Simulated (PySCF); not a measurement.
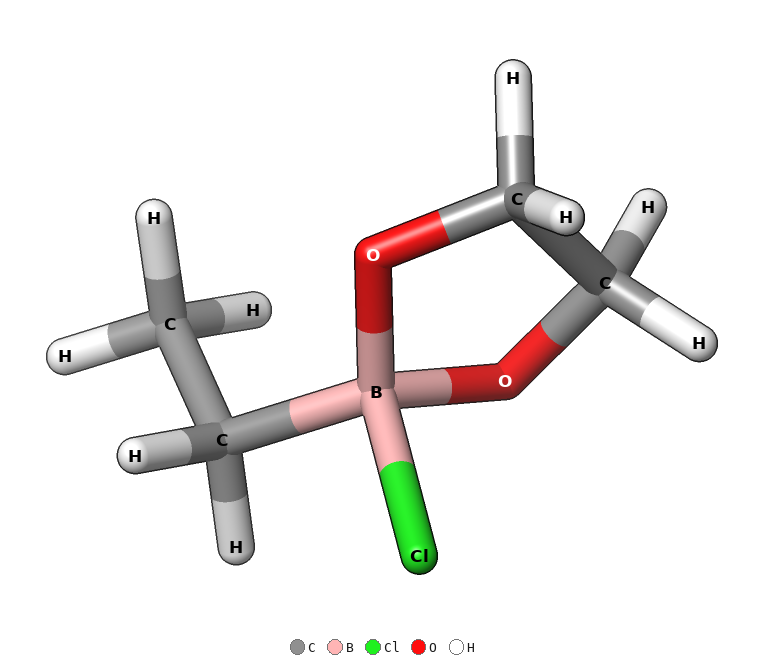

State: charge −1, singlet. The geometry was computed by an optimisation with GFN2-xTB. No frequency run is at hand to confirm it as a minimum. Level of theory: PBE0/def2-SVPD, gas phase (PySCF 2.14.0).

Give the HOMO energy (Kohn–Sham orbital) at this level.

Answer. −2.51 eV.

Estimate the mean static polarisability.

Answer. 94.2 bohr³.

The geometry is semi-empirical. Around B such bond lengths and angles can be off by a tenth of an ångström or more and by several degrees, and values that hang on the shape move with them.

Cost: the TDDFT PBE0/def2-SVPD run behind this (17 atoms in its input) took 44 s (wall time) on one thread of Intel Xeon Platinum 8488C, with a peak memory of 0.99 GiB. The host was shared, so the time is rough.
